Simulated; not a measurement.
# Run report: C$_{2}$H$_{6}$AlN (charge +1), geometry relaxation (part 1 of 2)

System: C$_{2}$H$_{6}$AlN, charge +1, multiplicity 2.
Method: B3LYP/def2-SVP, UKS.

The geometry comes from this level: PBE0-D4/def2-TZVP. Figures and captions count atoms from 1; the log counts them from 0 in places.

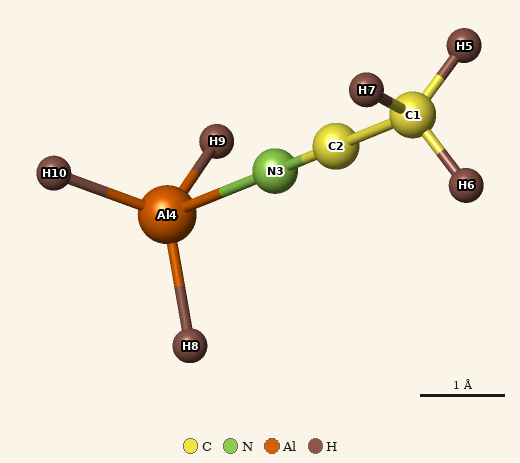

*The structure as given in the input (ball-and-stick view, seen at a tilt; atoms are numbered from 1 in the order of the input). Sticks mark near contacts.*

Input:
```yaml
crystal:
  periodic: [false, false, false]
  atoms:
    - {symbol: C, position_ang: [-0.999500, 1.544300, -1.216600]}
    - {symbol: C, position_ang: [-0.344500, 0.533500, -0.424400]}
    - {symbol: "N", position_ang: [0.175300, -0.267700, 0.204000]}
    - {symbol: Al, position_ang: [1.099600, -1.682300, 1.317900]}
    - {symbol: H, position_ang: [-1.498900, 2.258500, -0.560000]}
    - {symbol: H, position_ang: [-1.738400, 1.077100, -1.869700]}
    - {symbol: H, position_ang: [-0.261100, 2.069000, -1.825000]}
    - {symbol: H, position_ang: [0.538100, -2.991100, 0.588600]}
    - {symbol: H, position_ang: [0.491000, -1.317100, 2.752000]}
    - {symbol: H, position_ang: [2.621300, -1.275300, 1.036200]}
basis:
  gaussian: {orbitals: def2-SVP}
total_charge: 1
magnetization: {spin_polarized: true, initial_magnetization: 1}
hamiltonian: {xc: {name: B3LYP}}
relax: {}
```

Hardware: 1 thread of Arm Neoverse V1, 24 GiB of memory available, shared host.

Command:
```bash
dft run molecule.yaml --threads 1 --pin off --max-ram 3480MiB --events-out events.jsonl --progress --plain --runs-dir runs
```

The program's output:
```
The last accepted step is kept in runs//last_step.txt (removed where the run ends without a failure and the disk answers)
Functional definition: B3LYP
  name "B3LYP"
  parameter a0 = 0.2
  parameter ax = 0.72
  parameter ac = 0.81
  exchange = (1 - a0 - ax)*slater_x + ax*b88_x + a0*exact_x
  correlation = (1 - ac)*vwn_rpa_c + ac*lyp_c
986 factors; integrals over basis functions are off by at most 2.6e-4 eV
mean field evaluation 1: about -10234.7035 eV, gradient 4.6e1 eV
mean field evaluation 2: about -10217.9275 eV, gradient 6.5e1 eV
mean field evaluation 4: about -10244.5011 eV, gradient 5.9e0 eV
mean field evaluation 8: about -10244.7612 eV, gradient 1.5e-1 eV
mean field evaluation 16: about -10244.7623 eV, gradient 3.4e-3 eV
mean field evaluation 32: about -10244.3928 eV, gradient 4.7e0 eV
mean field -10244.76232681 eV, -376.4880713609 hartree, gradient 1.3e-5 eV, S^2 0.761000; 3 other end points of the search recorded, 0 dependent functions left out
the calculation of the forces begins
reference -10244.76261680 eV, -376.4880820178 hartree; 19, 18 occupied and 71, 72 virtual orbitals, 986 factors
relax step   1: F+E_penalty+E_count = -10244.76232681 eV  Δ(F+E_penalty+E_count) = +0.000e0 eV  max|allowed force component| = 2.562e0 eV/Å  Δτ_max = 0.0000 Å  (169 SCF iters, accepted)
these checks for a lower state are left out or cut short: starts, cluster_reference, orbital_swaps, neighbouring_geometries, increment
986 factors; integrals over basis functions are off by at most 2.6e-4 eV
mean field evaluation 64: about -10245.2021 eV, gradient 1.6e-1 eV
mean field -10245.20285807 eV, -376.5042605861 hartree, gradient 2.4e-5 eV, S^2 0.758670; 1 other end points of the search recorded, 0 dependent functions left out
[... from here on the field's lines of each further geometry are left out, up to the last ...]
relax step   2: F+E_penalty+E_count = -10245.20285807 eV  Δ(F+E_penalty+E_count) = -4.405e-1 eV  max|allowed force component| = 1.496e0 eV/Å  Δτ_max = 0.1960 Å  (46 SCF iters, accepted)
relax step   3: F+E_penalty+E_count = -10245.36934540 eV  Δ(F+E_penalty+E_count) = -1.665e-1 eV  max|allowed force component| = 6.308e-1 eV/Å  Δτ_max = 0.1949 Å  (33 SCF iters, accepted)
relax step   4: F+E_penalty+E_count = -10245.40996477 eV  Δ(F+E_penalty+E_count) = -4.062e-2 eV  max|allowed force component| = 1.846e-1 eV/Å  Δτ_max = 0.0557 Å  (35 SCF iters, accepted)
relax step   5: F+E_penalty+E_count = -10245.41487703 eV  Δ(F+E_penalty+E_count) = -4.912e-3 eV  max|allowed force component| = 7.302e-2 eV/Å  Δτ_max = 0.0613 Å  (34 SCF iters, accepted)
relax step   6: F+E_penalty+E_count = -10245.41632714 eV  Δ(F+E_penalty+E_count) = -1.450e-3 eV  max|allowed force component| = 4.626e-2 eV/Å  Δτ_max = 0.0374 Å  (30 SCF iters, accepted)
relax step   7: F+E_penalty+E_count = -10245.42054629 eV  Δ(F+E_penalty+E_count) = -4.219e-3 eV  max|allowed force component| = 2.142e-1 eV/Å  Δτ_max = 0.0735 Å  (35 SCF iters, accepted)
relax step   8: F+E_penalty+E_count = -10245.44435931 eV  Δ(F+E_penalty+E_count) = -2.381e-2 eV  max|allowed force component| = 5.191e-1 eV/Å  Δτ_max = 0.1479 Å  (35 SCF iters, accepted)
relax step   9: F+E_penalty+E_count = -10245.50882193 eV  Δ(F+E_penalty+E_count) = -6.446e-2 eV  max|allowed force component| = 6.681e-1 eV/Å  Δτ_max = 0.1936 Å  (35 SCF iters, accepted)
relax step  10: F+E_penalty+E_count = -10245.60680372 eV  Δ(F+E_penalty+E_count) = -9.798e-2 eV  max|allowed force component| = 5.082e-1 eV/Å  Δτ_max = 0.1930 Å  (34 SCF iters, accepted)
relax step  11: F+E_penalty+E_count = -10245.66524418 eV  Δ(F+E_penalty+E_count) = -5.844e-2 eV  max|allowed force component| = 2.057e-1 eV/Å  Δτ_max = 0.1945 Å  (34 SCF iters, accepted)
relax step  12: F+E_penalty+E_count = -10245.65275835 eV  Δ(F+E_penalty+E_count) = +1.249e-2 eV  max|allowed force component| = 7.921e-1 eV/Å  Δτ_max = 0.0781 Å  (33 SCF iters, rejected (line search))
relax step  13: F+E_penalty+E_count = -10245.67179740 eV  Δ(F+E_penalty+E_count) = -6.553e-3 eV  max|allowed force component| = 8.255e-2 eV/Å  Δτ_max = 0.0381 Å  (33 SCF iters, accepted)
relax step  14: F+E_penalty+E_count = -10245.67274947 eV  Δ(F+E_penalty+E_count) = -9.521e-4 eV  max|allowed force component| = 5.031e-2 eV/Å  Δτ_max = 0.0561 Å  (32 SCF iters, accepted)
the calculation of the forces begins
reference -10245.67326377 eV, -376.5215476769 hartree; 19, 18 occupied and 71, 72 virtual orbitals, 986 factors
relax step  15: F+E_penalty+E_count = -10245.67297411 eV  Δ(F+E_penalty+E_count) = -2.246e-4 eV  max|allowed force component| = 7.941e-3 eV/Å  Δτ_max = 0.0136 Å  (32 SCF iters, accepted)
```

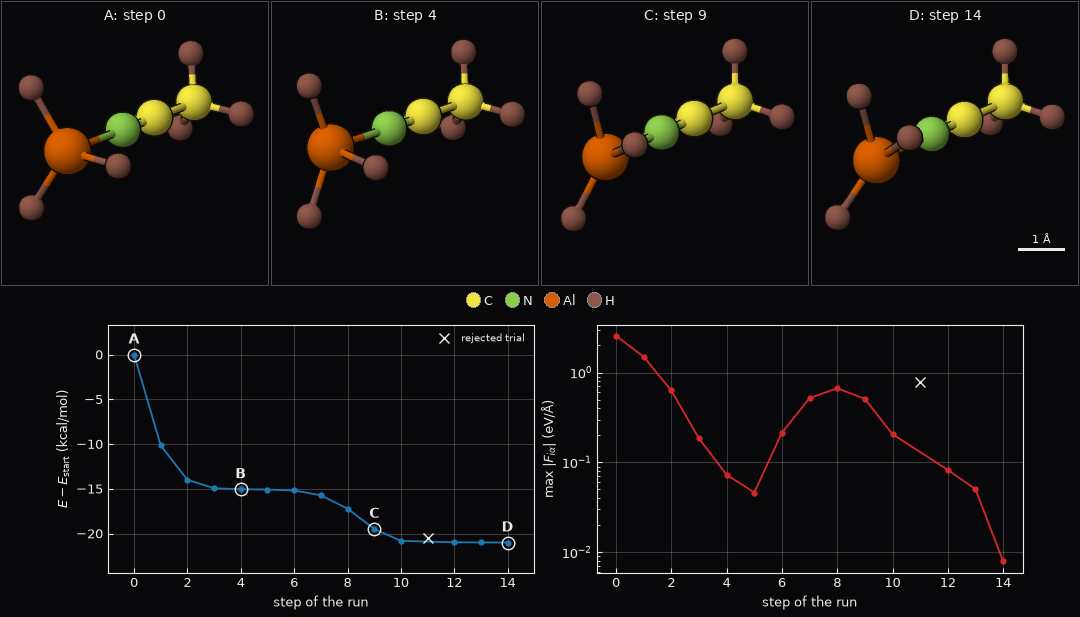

*Frames of the relaxation (ball-and-stick view, seen at a tilt) above the curves, on which the letters mark them (the first geometry is step 0 here and step 1 in the log).*

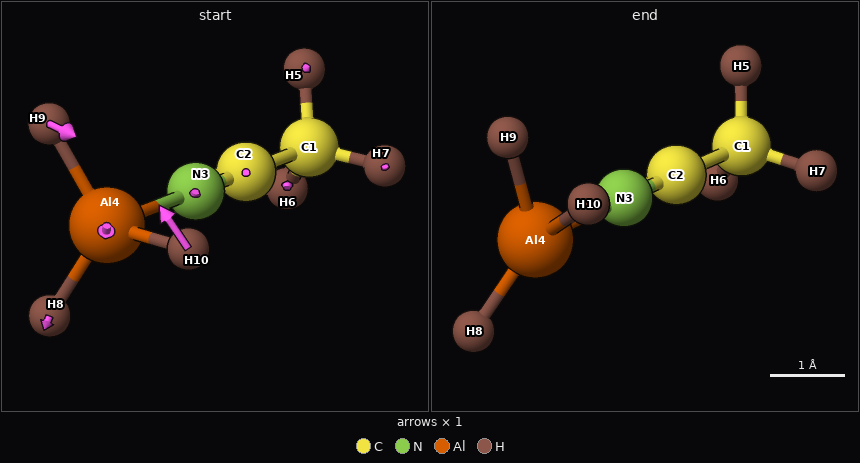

*Before (left) and after (right) the relaxation, at one scale (ball-and-stick view, seen at a tilt). The pink arrows give the displacements, at true length.*

The largest move after the best rigid fit is that of H10, 0.74 Å. By element the largest moves are H 0.74 Å, Al 0.33 Å, N 0.13 Å, C 0.08 Å. Among the contacts that change: N3–Al4 2.024 → 1.925 Å, Al4–H10 1.600 → 1.672 Å, Al4–H8 1.600 → 1.551 Å, C2–N3 1.143 → 1.157 Å. Among the angles that change: H9–Al4–H10 117.5° → 55.0°, N3–Al4–H8 99.2° → 114.7°, H8–Al4–H9 117.5° → 131.8°. After 14 geometry steps the energy has fallen by 21.0 kcal/mol. The largest force component goes from 2.6 to 0.0079 eV/Å. The line search rejected the trial step at point 11 (counted from 0) and went back. (Atoms are counted from 1 in the order of the input.)

```
986 factors; integrals over basis functions are off by at most 1.8e-3 eV
mean field -10245.67297411 eV, -376.5215370320 hartree, gradient 2.3e-5 eV, S^2 0.753937; 1 other end points of the search recorded, 0 dependent functions left out
the calculation of the forces begins
reference -10245.67326377 eV, -376.5215476769 hartree; 19, 18 occupied and 71, 72 virtual orbitals, 986 factors
Total energy: -10245.67326377 eV, -376.5215476769 hartree
Atom 0 at    -1.023958     1.588607    -1.227115 Å, force     0.001130     0.001282     0.001438 eV/Å
Atom 1 at    -0.393647     0.521424    -0.487513 Å, force    -0.002104     0.001104    -0.004467 eV/Å
Atom 2 at     0.112221    -0.333398     0.105530 Å, force     0.003293    -0.005807     0.007115 eV/Å
Atom 3 at     0.925717    -1.798895     1.052519 Å, force     0.005530     0.007941     0.005680 eV/Å
Atom 4 at    -1.426339     2.335747    -0.523123 Å, force     0.000189     0.000197    -0.000519 eV/Å
Atom 5 at    -1.844137     1.177667    -1.838526 Å, force    -0.002065    -0.000638    -0.001836 eV/Å
Atom 6 at    -0.279473     2.067666    -1.884616 Å, force    -0.000243     0.000873    -0.000263 eV/Å
Atom 7 at     0.607853    -3.201334     0.471540 Å, force    -0.001988    -0.000600    -0.001539 eV/Å
Atom 8 at     1.082426    -1.252805     2.624893 Å, force     0.000707    -0.002137    -0.005398 eV/Å
Atom 9 at     2.322236    -1.155779     1.709410 Å, force    -0.004450    -0.002216    -0.000211 eV/Å
Dipole moment:    -0.142713     0.382544    -0.152795 e Å
```

Trajectory as extended XYZ (Å, eV, eV/Å), 15 frames, from step=1 to step=15:
```
10
Properties=species:S:1:pos:R:3:forces:R:3 step=1 energy=-10244.76233
C    -0.9995    1.5443   -1.2166    0.0468  -0.1362   0.1325
C    -0.3445    0.5335   -0.4244   -0.7731   1.1657  -0.9212
N     0.1753   -0.2677    0.2040    1.1722  -1.6438   1.2941
Al    1.0996   -1.6823    1.3179   -2.5619   0.2950  -0.2862
H    -1.4989    2.2585   -0.5600   -0.1616   0.2465   0.2324
H    -1.7384    1.0771   -1.8697   -0.2419  -0.1732  -0.2323
H    -0.2611    2.0690   -1.8250    0.2668   0.1747  -0.2146
H     0.5381   -2.9911    0.5886    0.5461  -0.2865  -0.3971
H     0.4910   -1.3171    2.7520    0.5292   0.3242   0.3922
H     2.6213   -1.2753    1.0362    1.1774   0.0338   0.0002
10
Properties=species:S:1:pos:R:3:forces:R:3 step=2 energy=-10245.20286
C    -1.0114    1.5660   -1.2330    0.0065  -0.0378   0.0347
C    -0.3783    0.5458   -0.4344    0.0704  -0.1287   0.0991
N     0.1252   -0.2746    0.2083    0.1417  -0.2121   0.1680
Al    0.9571   -1.6914    1.3216   -1.4965   0.0033  -0.0375
H    -1.5104    2.2887   -0.5727   -0.0559   0.0922   0.0584
H    -1.7529    1.0993   -1.8962   -0.0818  -0.0353  -0.0852
H    -0.2533    2.0829   -1.8380    0.0749   0.0544  -0.0641
H     0.6785   -3.0685    0.4759    0.3831   0.4032   0.1987
H     0.6269   -1.2247    2.8588    0.3976  -0.0827  -0.4292
H     2.6015   -1.3745    1.1126    0.5600  -0.0566   0.0572
10
Properties=species:S:1:pos:R:3:forces:R:3 step=3 energy=-10245.36934
C    -1.0285    1.5890   -1.2507    0.0008   0.0073  -0.0129
C    -0.4254    0.5558   -0.4429    0.1463  -0.2818   0.2219
N     0.0516   -0.2770    0.2086   -0.1660   0.2132  -0.1667
Al    0.8006   -1.6845    1.3123   -0.0579  -0.2977   0.2260
H    -1.5249    2.3238   -0.5937    0.0149  -0.0145  -0.0370
H    -1.7713    1.1325   -1.9278    0.0246   0.0352   0.0153
H    -0.2478    2.0932   -1.8471   -0.0406  -0.0229   0.0291
H     0.8470   -3.0683    0.4408   -0.0407   0.5625   0.3383
H     0.7955   -1.1875    2.8715   -0.0177  -0.1869  -0.6308
H     2.5859   -1.5279    1.2319    0.1364  -0.0144   0.0168
```

Run time: the run behind this (10 atoms in its input) needed 1.7 min (wall time) on one thread of Arm Neoverse V1. The machine was shared with other jobs. The program was a development build.
